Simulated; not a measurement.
# BP: electron bands

Three layers of BP; a = 3.202 Å in the plane. These bands were computed with PBE (a plane-wave cutoff of 420 eV and 9 × 9 × 1 k-points). Dots are the computed points. Zero is the top of the valence band.

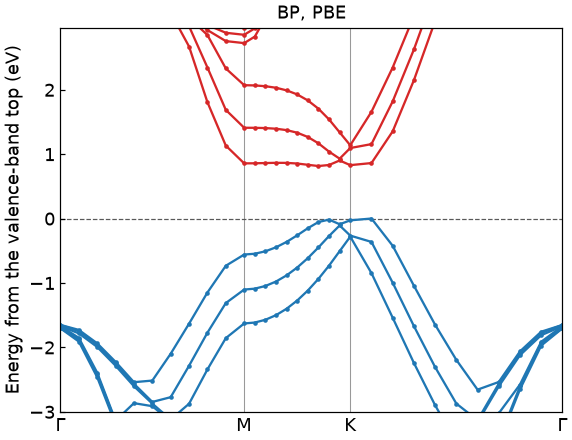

**Where on the path does the valence band peak?** Between K and Γ (about 10 % of the way from K).

**Where does the lowest empty state lie?** Between K and M (about 30 % of the way from K). Another minimum, at K, lies only 14 meV higher.

**Is the gap on this path direct, and how large is it?** Indirect, 0.81 eV; the smallest vertical gap is 0.85 eV.

Gaps from PBE tend to fall short of measured ones, often by a third or more.

Run time: 4.9 s on 4 threads of Arm Neoverse V2, shared host (SCF and bands, PBE, BP, 6 atoms, k-mesh 9×9×1, cutoff 420 eV).
